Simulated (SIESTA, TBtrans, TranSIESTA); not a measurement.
# Transport through 2 layers of W in Cu(111), on the host's in-plane sites (partly relaxed at zero bias, lead layers held), part 3 of 3

Which level of theory is enough for the transmission of 2 layers of W in Cu(111), on the host's in-plane sites (partly relaxed at zero bias, lead layers held)? The current runs along the third cell vector; the first and last atoms are layers of the leads.

SIESTA 5.4.2, TranSIESTA 5.4.2 and TBtrans 5.4.2; PBE, numerical atomic orbitals (DZP), PseudoDojo norm-conserving files converted to PSML; periodic bulk run (the session's first sound run).

So far, transmission at the Fermi level: step 5 (transmission at zero bias) 0.425. Also open channels of the lead: step 5 0.802.

In doubt: a PseudoDojo file used here is known to give poor structures and forces (steps 7, 8, 9, 12, 13), which bears on pressures, cells, forces and phonons.

## (7) Transmission at zero bias, case periodic cell

This step: PBE, numerical atomic orbitals (DZP), PseudoDojo norm-conserving files converted to PSML; Hamiltonian of the periodic cell between leads' self-energies (TBtrans 5.4.2).

Input file TBT.fdf:

```
TS.Voltage 0 eV
TBT.HS DEV.TSHS
%block TBT.k
  20 0 0 0.0
  0 20 0 0.0
  0 0 1 0.0
%endblock TBT.k
%block TBT.Contour.line
  from -0.62 eV to 0.62 eV
  delta 0.04 eV
  method mid-rule
%endblock TBT.Contour.line
TBT.T.Bulk true
TBT.DOS.Gf true
TBT.T.Eig 0
TBT.Elecs.Eta 0.0001 eV
%include DEV.fdf
```

Run with:

```bash
$ OMP_NUM_THREADS=1 mpirun -n 4 tbtrans TBT.fdf > periodic.tbt0.out
```

The log of the run:

```text
[set-up: chosen lines alone; mixer, timer, moment and ruler lines and repeats of a warning are left out throughout]
                           *  WELCOME TO TBtrans  *
reinit: Reading from file TBT.fdf
reinit: System Label: DEV
tbt: Number of transport k-points = 202
tbt: Electronic temperature (reference)             =  300.0000 K
tbt: No applied bias
tbt:           >> Electrodes <<
tbt: >> Left
tbt:   Chemical shift                               =    0.000000 eV
tbt:   Electronic temperature                       =  300.000000 K
[...]
tbt:   Electronic temperature                       =  300.000000 K
tbt:   Electrode self-energy imaginary Eta          =  0.1000E-03 eV
ts:              >> TBtrans contour <<
 Left principal cell is perfect!
 Right principal cell is perfect!
Region (9): [A]-device
  [ 4 -- 12 ]
  [ 1 -- 3 ]
  [ 4 -- 6 ]
  [ 13 -- 15 ]
  [ 10 -- 12 ]
Region (4): [TRI] device region
tbt: [memory] sum of electrode and sparse: 5.305 MB
tbt: Estimated file size of DEV.TBT.nc: 6.892 MB
[...]
Currents (ensure entire Fermi function window):
Left -> Right, V [V] / I [A]:  0.00000     V /  0.00000     A
Left -> Right, V [V] / P [W]:  0.00000     V /  0.00000     W
```

Wall time 38 s (4 MPI ranks of Arm Neoverse V2, shared host); peak memory 0.19 GiB.

One spin. Table of transmission by energy, zero at the Fermi level:

```tsv
energy (eV)	transmission
-0.600	0.352
-0.520	0.356
-0.400	0.379
-0.320	0.414
-0.240	0.452
-0.200	0.452
-0.120	0.433
-0.040	0.429
0.000	0.422
0.040	0.415
0.120	0.406
0.240	0.396
0.320	0.400
0.400	0.398
0.520	0.426
0.600	0.419
```

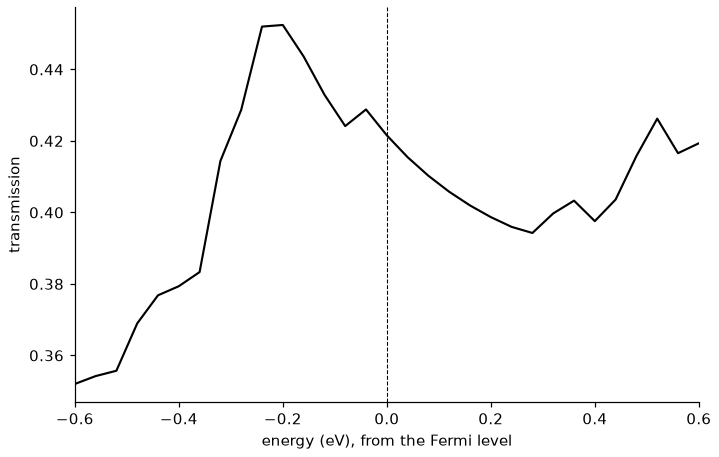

Transmission, plotted against energy.

The conductance is 0.421 G0, 0.85 % under that of the case PBE, DZP. Per area that is a resistance of 0.00176 Ω µm², or 0.835 fΩ m² once the contact resistance of the lead's 0.8022 channels (thermal mean) is taken off.

## (8) The junction at zero bias, case basis SZP, periodic cell

This step: PBE, numerical atomic orbitals (SZP), PseudoDojo norm-conserving files converted to PSML; periodic run of the junction (SIESTA 5.4.2).

Changed here: basis SZP, periodic cell. A smaller basis is cheaper as a rule and a larger one more complete; the conductance shows what that is worth. The electrode was run again at this level first.

Input file DEV.fdf:

```
SystemLabel DEV
NumberOfAtoms 15
NumberOfSpecies 2
%block ChemicalSpeciesLabel
  1 29 Cu
  2 74 W
%endblock ChemicalSpeciesLabel
LatticeConstant 1.0 Ang
%block LatticeVectors
  2.573869 0.000000 0.000000
  1.286934 2.229036 0.000000
  0.000000 0.000000 32.925245
%endblock LatticeVectors
AtomicCoordinatesFormat Ang
%block AtomicCoordinatesAndAtomicSpecies
  0.000000 0.000000 1.050777 1
  1.286934 0.743012 3.152332 1
  2.573869 1.486024 5.253887 1
  0.000000 0.000000 7.355289 1
  1.286935 0.743013 9.443582 1
  2.573859 1.486018 11.546787 1
  -0.000001 -0.000001 14.057024 2
  1.286934 0.743013 16.760039 2
  2.573831 1.486001 19.253755 1
  -0.000001 -0.000001 21.379604 1
  1.286934 0.743012 23.468193 1
  2.573869 1.486024 25.570269 1
  0.000000 0.000000 27.671357 1
  1.286934 0.743012 29.772912 1
  2.573869 1.486024 31.874467 1
%endblock AtomicCoordinatesAndAtomicSpecies
XC.Functional GGA
XC.Authors PBE
PAO.BasisSize SZP
PAO.EnergyShift 0.01 Ry
PAO.SplitNorm 0.15
Mesh.Cutoff 300 Ry
ElectronicTemperature 300 K
Spin non-polarized
MaxSCFIterations 200
SCF.MustConverge true
SCF.DM.Tolerance 0.0001
SCF.H.Tolerance 0.001 eV
SCF.Mixer.Method Pulay
SCF.Mixer.Weight 0.05
SCF.Mixer.History 10
WriteMullikenPop 1
%block kgrid.MonkhorstPack
  10 0 0 0.0
  0 10 0 0.0
  0 0 2 0.0
%endblock kgrid.MonkhorstPack
%block TS.Elecs
  Left
  Right
%endblock TS.Elecs
%block TS.Elec.Left
  HS ELEC.TSHS
  DM-init bulk
  chemical-potential Left
  semi-inf-direction -A3
  electrode-position 1
  bulk true
  Eta 0.0001 eV
  Out-of-core true
  tbt.Out-of-core false
%endblock TS.Elec.Left
%block TS.Elec.Right
  HS ELEC.TSHS
  DM-init bulk
  chemical-potential Right
  semi-inf-direction +A3
  electrode-position end -1
  bulk true
  Eta 0.0001 eV
  Out-of-core true
  tbt.Out-of-core false
%endblock TS.Elec.Right
%block TS.ChemPots
  Left
  Right
%endblock TS.ChemPots
%block TS.ChemPot.Left
  mu V/2
  contour.eq
    begin
      C-Left
      T-Left
    end
%endblock TS.ChemPot.Left
%block TS.Contour.C-Left
  part circle
  from -130.0 eV + V/2 to -10 kT + V/2
  points 40
  method g-legendre
%endblock TS.Contour.C-Left
%block TS.Contour.T-Left
  part tail
  from prev to inf
  points 10
  method g-fermi
%endblock TS.Contour.T-Left
%block TS.ChemPot.Right
  mu -V/2
  contour.eq
    begin
      C-Right
      T-Right
    end
%endblock TS.ChemPot.Right
%block TS.Contour.C-Right
  part circle
  from -130.0 eV - V/2 to -10 kT - V/2
  points 40
  method g-legendre
%endblock TS.Contour.C-Right
%block TS.Contour.T-Right
  part tail
  from prev to inf
  points 10
  method g-fermi
%endblock TS.Contour.T-Right
TS.Elecs.Neglect.Principal true
TS.Contours.Eq.Pole 2.5 eV
%block TS.Contours.nEq
  neq
%endblock TS.Contours.nEq
%block TS.Contour.nEq.neq
  part line
  from -|V|/2 - 5 kT to |V|/2 + 5 kT
  delta 0.02 eV
  method mid-rule
%endblock TS.Contour.nEq.neq
Diag.ParallelOverK true
SaveElectrostaticPotential true
DM.UseSaveDM true
SolutionMethod diagon
TS.HS.Save true
```

Run with:

```bash
$ OMP_NUM_THREADS=1 mpirun -n 4 siesta DEV.fdf > szp.scf0.out
```

The log of the run:

```text
[...]
initatomlists: Number of atoms, orbitals, and projectors:     15   195   298
siesta: k-grid: Number of k-points = 116
Attempting to read DM from file... Failed...
InitMesh: MESH = 24 x 24 x 360 = 207360
[...]
iscf     Eharris(eV)        E_KS(eV)     FreeEng(eV)     dDmax    Ef(eV) dHmax(eV)
[...]
scf:   32   -71177.715943   -71177.715943   -71177.732411  0.000025 -1.461713  0.002738
   scf:   33   -71177.715943   -71177.715943   -71177.732411  0.000011 -1.461863  0.002378
   scf:   34   -71177.715945   -71177.715944   -71177.732411  0.000034 -1.461877  0.001946
   scf:   35   -71177.715945   -71177.715945   -71177.732411  0.000051 -1.461848  0.000818
[...]
SCF Convergence by DM+H criterion
max |DM_out - DM_in|         :     0.0000508218
max |H_out - H_in|      (eV) :     0.0008178384
SCF cycle converged after 35 iterations
siesta:         Total =  -71177.715945
siesta:         Fermi =      -1.461848
Job completed
```

Elapsed: 51 s, on 4 MPI ranks; peak memory 0.8 GiB.

Counted from each run's Fermi level, the end layer's on-site energies lie 0.0058 eV from those of the bulk electrode, a small step on average. The largest force on an atom between the electrode layers is 0.48 eV/Å.

## (9) Transmission at zero bias, case basis SZP, periodic cell

This step: PBE, numerical atomic orbitals (SZP), PseudoDojo norm-conserving files converted to PSML; Hamiltonian of the periodic cell between leads' self-energies (TBtrans 5.4.2).

TBT.fdf is that of step 7.

Run with:

```bash
$ OMP_NUM_THREADS=1 mpirun -n 4 tbtrans TBT.fdf > szp.tbt0.out
```

The log of the run:

```text
[set-up: chosen lines alone; mixer, timer, moment and ruler lines and repeats of a warning are left out throughout]
                           *  WELCOME TO TBtrans  *
reinit: Reading from file TBT.fdf
reinit: System Label: DEV
tbt: Number of transport k-points = 202
tbt: Electronic temperature (reference)             =  300.0000 K
tbt: No applied bias
tbt:           >> Electrodes <<
tbt: >> Left
tbt:   Chemical shift                               =    0.000000 eV
tbt:   Electronic temperature                       =  300.000000 K
[...]
tbt:   Electronic temperature                       =  300.000000 K
tbt:   Electrode self-energy imaginary Eta          =  0.1000E-03 eV
ts:              >> TBtrans contour <<
 Left principal cell is perfect!
 Right principal cell is perfect!
Region (9): [A]-device
  [ 4 -- 12 ]
  [ 1 -- 3 ]
  [ 4 -- 6 ]
  [ 13 -- 15 ]
  [ 10 -- 12 ]
Region (4): [TRI] device region
tbt: [memory] sum of electrode and sparse: 3.260 MB
tbt: Estimated file size of DEV.TBT.nc: 4.741 MB
[...]
Currents (ensure entire Fermi function window):
Left -> Right, V [V] / I [A]:  0.00000     V /  0.00000     A
Left -> Right, V [V] / P [W]:  0.00000     V /  0.00000     W
```

Elapsed: 15 s, on 4 MPI ranks; peak memory 0.19 GiB.

One spin. The transmission by energy, zero at the Fermi level:

```tsv
energy (eV)	transmission
-0.600	0.345
-0.480	0.347
-0.320	0.404
-0.200	0.450
-0.080	0.426
0.000	0.414
0.080	0.408
0.200	0.395
0.320	0.397
0.480	0.403
0.520	0.426
0.600	0.377
```

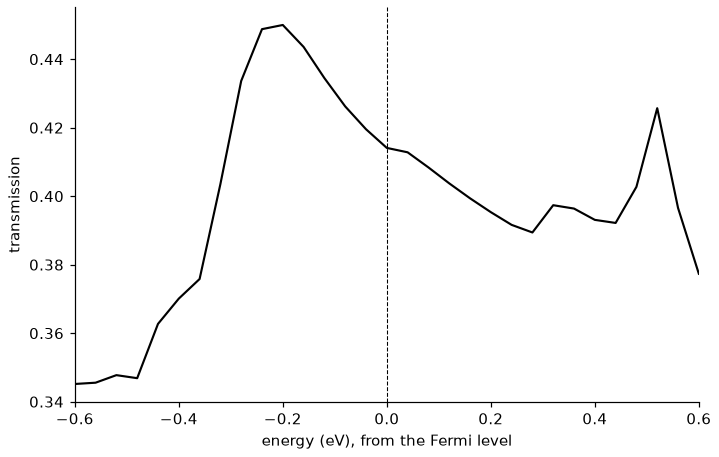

Transmission, plotted against energy.

The conductance is 0.416 G0, 2.1 % under that of the case PBE, DZP. By hand: Mott's formula S = −(π²k²T/3e) d ln T/dE has the factor 7.33 µV/K × eV at 300 K; T(−0.05 eV) = 0.4212 and T(+0.05 eV) = 0.4117 give a slope of -0.228 per eV and S ≈ 1.67 µV/K, against 1.94 from the full integral. Per area that is a resistance of 0.00178 Ω µm², or 0.858 fΩ m² once the contact resistance of the lead's 0.8022 channels (thermal mean) is taken off.

## (10) Self-consistent junction, 0 V, case functional LDA, periodic cell

This step: LDA, numerical atomic orbitals (DZP), PseudoDojo norm-conserving files converted to PSML; periodic run of the junction (SIESTA 5.4.2).

Changed here: functional LDA, periodic cell. The functional moves the levels of the channel against the Fermi level. The electrode was run again at this level first.

DEV.fdf: that of step 8 with these lines changed.

```diff
@@ -31,5 +31,5 @@
 %endblock AtomicCoordinatesAndAtomicSpecies
-XC.Functional GGA
-XC.Authors PBE
-PAO.BasisSize SZP
+XC.Functional LDA
+XC.Authors PW92
+PAO.BasisSize DZP
 PAO.EnergyShift 0.01 Ry
```

Run with:

```bash
$ OMP_NUM_THREADS=1 mpirun -n 4 siesta DEV.fdf > lda.scf0.out
```

The log of the run:

```text
[...]
initatomlists: Number of atoms, orbitals, and projectors:     15   285   298
siesta: k-grid: Number of k-points = 116
Attempting to read DM from file... Failed...
InitMesh: MESH = 24 x 24 x 360 = 207360
[...]
iscf     Eharris(eV)        E_KS(eV)     FreeEng(eV)     dDmax    Ef(eV) dHmax(eV)
[...]
scf:   32   -71132.569813   -71132.569812   -71132.586738  0.000108 -1.757732  0.003633
   scf:   33   -71132.569816   -71132.569814   -71132.586739  0.000187 -1.757929  0.001753
   scf:   34   -71132.569815   -71132.569814   -71132.586739  0.000055 -1.757961  0.001160
   scf:   35   -71132.569815   -71132.569815   -71132.586739  0.000050 -1.757931  0.000785
[...]
SCF Convergence by DM+H criterion
max |DM_out - DM_in|         :     0.0000497361
max |H_out - H_in|      (eV) :     0.0007845778
SCF cycle converged after 35 iterations
siesta:         Total =  -71132.569815
siesta:         Fermi =      -1.757931
Job completed
```

Run time: 1.9 min. Hardware: 4 MPI ranks; peak memory 0.89 GiB.

Counted from each run's Fermi level, the end layer's on-site energies lie 5.2e-4 eV from those of the bulk electrode, a small step on average. The largest force on an atom between the electrode layers is 0.63 eV/Å.

## (11) T(E) at 0 V, case functional LDA, periodic cell

This step: LDA, numerical atomic orbitals (DZP), PseudoDojo norm-conserving files converted to PSML; Hamiltonian of the periodic cell between leads' self-energies (TBtrans 5.4.2).

TBT.fdf is that of step 9.

Run with:

```bash
$ OMP_NUM_THREADS=1 mpirun -n 4 tbtrans TBT.fdf > lda.tbt0.out
```

The log of the run:

```text
[set-up: chosen lines alone; mixer, timer, moment and ruler lines and repeats of a warning are left out throughout]
                           *  WELCOME TO TBtrans  *
reinit: Reading from file TBT.fdf
reinit: System Label: DEV
tbt: Number of transport k-points = 202
tbt: Electronic temperature (reference)             =  300.0000 K
tbt: No applied bias
tbt:           >> Electrodes <<
tbt: >> Left
tbt:   Chemical shift                               =    0.000000 eV
tbt:   Electronic temperature                       =  300.000000 K
[...]
tbt:   Electronic temperature                       =  300.000000 K
tbt:   Electrode self-energy imaginary Eta          =  0.1000E-03 eV
ts:              >> TBtrans contour <<
 Left principal cell is perfect!
 Right principal cell is perfect!
Region (9): [A]-device
  [ 4 -- 12 ]
  [ 1 -- 3 ]
  [ 4 -- 6 ]
  [ 13 -- 15 ]
  [ 10 -- 12 ]
Region (4): [TRI] device region
tbt: [memory] sum of electrode and sparse: 5.351 MB
tbt: Estimated file size of DEV.TBT.nc: 6.892 MB
[...]
Currents (ensure entire Fermi function window):
Left -> Right, V [V] / I [A]:  0.00000     V /  0.00000     A
Left -> Right, V [V] / P [W]:  0.00000     V /  0.00000     W
```

It took 38 s on 4 MPI ranks; peak memory 0.2 GiB.

One spin. The transmission by energy, zero at the Fermi level:

```tsv
energy (eV)	transmission
-0.600	0.357
-0.520	0.357
-0.440	0.381
-0.400	0.385
-0.320	0.420
-0.240	0.460
-0.200	0.461
-0.160	0.452
-0.120	0.439
-0.040	0.419
0.000	0.420
0.040	0.414
0.120	0.406
0.160	0.403
0.240	0.399
0.320	0.398
0.400	0.402
0.440	0.405
0.520	0.416
0.600	0.451
```

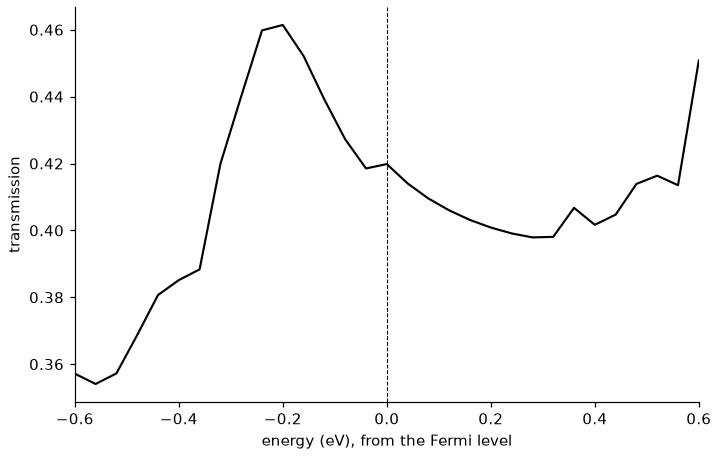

Transmission against energy.

The conductance is 0.418 G0, 1.5 % under that of the case PBE, DZP. Per area that is a resistance of 0.00177 Ω µm², or 0.844 fΩ m² once the contact resistance of the lead's 0.7988 channels (thermal mean) is taken off.

## (12) Self-consistent junction, 0 V (run 2)

This step: PBE, numerical atomic orbitals (DZP), PseudoDojo norm-conserving files converted to PSML; periodic run of the junction (SIESTA 5.4.2).

 The transverse mesh named in this case acts in the transmission step alone.

DEV.fdf: that of step 10 with these lines changed.

```diff
@@ -31,4 +31,4 @@
 %endblock AtomicCoordinatesAndAtomicSpecies
-XC.Functional LDA
-XC.Authors PW92
+XC.Functional GGA
+XC.Authors PBE
 PAO.BasisSize DZP
```

Run with:

```bash
$ OMP_NUM_THREADS=1 mpirun -n 4 siesta DEV.fdf > dense.scf0.out
```

The log of the run:

```text
[...]
initatomlists: Number of atoms, orbitals, and projectors:     15   285   298
siesta: k-grid: Number of k-points = 116
Attempting to read DM from file... Failed...
InitMesh: MESH = 24 x 24 x 360 = 207360
[...]
iscf     Eharris(eV)        E_KS(eV)     FreeEng(eV)     dDmax    Ef(eV) dHmax(eV)
[...]
scf:   30   -71182.196763   -71182.196759   -71182.213355  0.000127 -1.359640  0.004312
   scf:   31   -71182.196761   -71182.196760   -71182.213355  0.000032 -1.359740  0.003511
   scf:   32   -71182.196769   -71182.196764   -71182.213356  0.000194 -1.359848  0.002402
   scf:   33   -71182.196768   -71182.196766   -71182.213357  0.000063 -1.359839  0.000934
[...]
SCF Convergence by DM+H criterion
max |DM_out - DM_in|         :     0.0000631274
max |H_out - H_in|      (eV) :     0.0009337009
SCF cycle converged after 33 iterations
siesta:         Total =  -71182.196766
siesta:         Fermi =      -1.359839
Job completed
```

Wall time 1.8 min (4 MPI ranks); peak memory 0.89 GiB.

Counted from each run's Fermi level, the end layer's on-site energies lie 0.0026 eV from those of the bulk electrode, a small step on average. The largest force on an atom between the electrode layers is 0.67 eV/Å.

## (13) T(E) at 0 V

This step: PBE, numerical atomic orbitals (DZP), PseudoDojo norm-conserving files converted to PSML; Hamiltonian of the periodic cell between leads' self-energies (TBtrans 5.4.2).

TBT.fdf: that of step 11 with these lines changed.

```diff
@@ -3,4 +3,4 @@
 %block TBT.k
-  20 0 0 0.0
-  0 20 0 0.0
+  40 0 0 0.0
+  0 40 0 0.0
   0 0 1 0.0
```

Run with:

```bash
$ OMP_NUM_THREADS=1 mpirun -n 4 tbtrans TBT.fdf > dense.tbt0.out
```

The log of the run:

```text
[set-up: chosen lines alone; mixer, timer, moment and ruler lines and repeats of a warning are left out throughout]
                           *  WELCOME TO TBtrans  *
reinit: Reading from file TBT.fdf
reinit: System Label: DEV
tbt: Number of transport k-points = 802
tbt: Electronic temperature (reference)             =  300.0000 K
tbt: No applied bias
tbt:           >> Electrodes <<
tbt: >> Left
tbt:   Chemical shift                               =    0.000000 eV
tbt:   Electronic temperature                       =  300.000000 K
[...]
tbt:   Electronic temperature                       =  300.000000 K
tbt:   Electrode self-energy imaginary Eta          =  0.1000E-03 eV
ts:              >> TBtrans contour <<
 Left principal cell is perfect!
 Right principal cell is perfect!
Region (9): [A]-device
  [ 4 -- 12 ]
  [ 1 -- 3 ]
  [ 4 -- 6 ]
  [ 13 -- 15 ]
  [ 10 -- 12 ]
Region (4): [TRI] device region
tbt: [memory] sum of electrode and sparse: 5.305 MB
tbt: Estimated file size of DEV.TBT.nc: 27.344 MB
[...]
Currents (ensure entire Fermi function window):
Left -> Right, V [V] / I [A]:  0.00000     V /  0.00000     A
Left -> Right, V [V] / P [W]:  0.00000     V /  0.00000     W
```

It took 2.4 min on 4 MPI ranks; peak memory 0.26 GiB.

One spin. Transmission against energy, zero at the Fermi level:

```tsv
energy (eV)	transmission
-0.600	0.366
-0.520	0.373
-0.400	0.388
-0.320	0.404
-0.240	0.415
-0.160	0.420
-0.120	0.414
-0.040	0.406
0.000	0.401
0.040	0.398
0.120	0.397
0.240	0.390
0.320	0.389
0.400	0.394
0.520	0.411
0.600	0.428
```

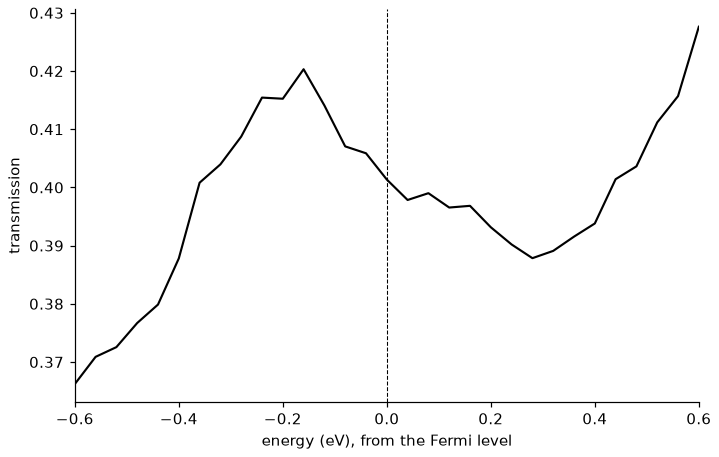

Transmission against energy.

The conductance is 0.402 G0, 5.3 % under that of the case PBE, DZP. Per area that is a resistance of 0.00184 Ω µm², or 0.900 fΩ m² once the contact resistance of the lead's 0.7864 channels (thermal mean) is taken off.

## (14) Levels compared

This step: transmission of one junction over levels of basis, functional and code, with cost (SIESTA post-processed).

The levels are set side by side. They share one geometry, unless a row names other leads, so they differ by the settings that each row names.

Times from shared hosts. Ladder, by row:

```tsv
level	program	T at E_F, sum over listed spins	conductance (G0)	r.m.s. of T(E) from the first row	core-minutes, all zero-bias steps
PBE, DZP	TBtrans	0.4254	0.4247	0	14.43
periodic cell	TBtrans	0.4216	0.4211	0.002784	10.45
basis SZP, periodic cell	TBtrans	0.4141	0.4158	0.01137	4.9
functional LDA, periodic cell	TBtrans	0.4198	0.4182	0.008792	10.75
periodic cell, transverse k mesh 40×40	TBtrans	0.4014	0.402	0.01656	17.74
```

1e-10 stands for smaller values and for energies where a level's lead has no channel. The transmission by energy, zero at the Fermi level:

```tsv
energy (eV)	PBE, DZP	periodic cell	basis SZP, periodic cell	functional LDA, periodic cell	periodic cell, transverse k mesh …
-0.600	0.350	0.352	0.345	0.357	0.366
-0.400	0.378	0.379	0.370	0.385	0.388
-0.200	0.452	0.452	0.450	0.461	0.415
0.000	0.425	0.422	0.414	0.420	0.401
0.200	0.400	0.399	0.395	0.401	0.393
0.400	0.398	0.398	0.393	0.402	0.394
0.520	0.423	0.426	0.426	0.416	0.411
0.600	0.418	0.419	0.377	0.451	0.428
```

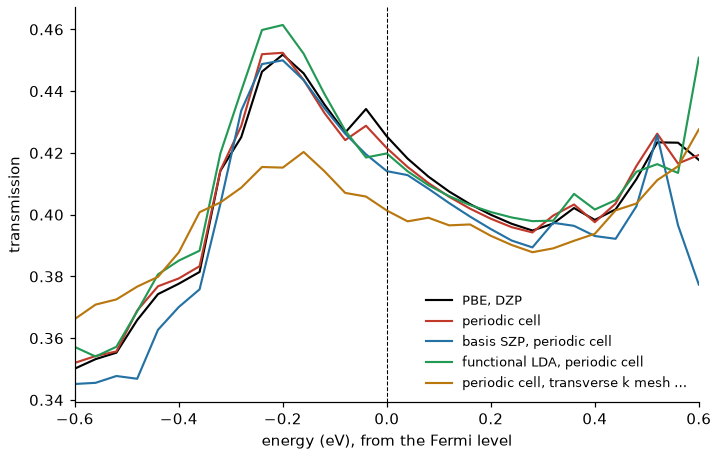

Transmission, plotted against energy.

## (15) Results

```json
{
  "conductance, PBE, DZP": "0.425 G₀",
  "conductance, periodic cell": "0.421 G₀",
  "conductance, basis SZP, periodic cell": "0.416 G₀",
  "conductance, functional LDA, periodic cell": "0.418 G₀",
  "conductance, periodic cell, transverse k mesh 40×40": "0.402 G₀"
}
```

**Reading.** The conductance is 0.425 G0 by PBE, DZP and spans 0.402 (periodic cell, transverse k mesh 40×40) to 0.425 G0 (PBE, DZP) over the 5 levels of the ladder counted here; side tests aren't counted. So the choice hardly matters here. In the case PBE, DZP the junction passes 53 % of what the lead's channels allow. Among rungs that give a conductance the cost spans 4.9 to 18 core-minutes on shared hosts, where costs within about 30 % count as alike and the number of cycles enters too; among the ladder's rungs the cheapest within 10 % of the conductance by PBE, DZP is basis SZP, periodic cell, a match at the Fermi level that need not hold over the whole curve. The relaxation did not reach its force limit, so the geometry of all these runs is only partly relaxed. T(E) is not on one transverse mesh throughout (20×20 and 40×40), so differences between cases hold the meshes' errors too. TranSIESTA warns that the electrodes have fewer than the 20 k-points along the current that it recommends. The first level has open boundaries; rungs on a periodic cell are best compared with each other, since against an open run the change of boundary enters too. The film keeps the host's in-plane lattice and layer stacking, a strained phase that need not be stable. fcc stacking is not the stable structure of W, so the film is a hypothetical or metastable phase. Spin-orbit coupling is left out. Of the session's 17 records, 4 are not shown: repeated electrode runs and relaxations, cycles of the same form as earlier ones, some side tests of settings, or summaries that rest on unsound runs.

[Logs are printed without paths, hosts, clocks, repeated set-up lines and the standing remarks that a program may print on its own settings, such as how far it seeks lower states.]

[Hosts, paths, dates, database ids (printed as entryN), source tags and the programs' standing remarks are cut or masked in the printed files.]

[The hand estimate by Mott's formula is printed only where it lies within 25 % of the full integral.]
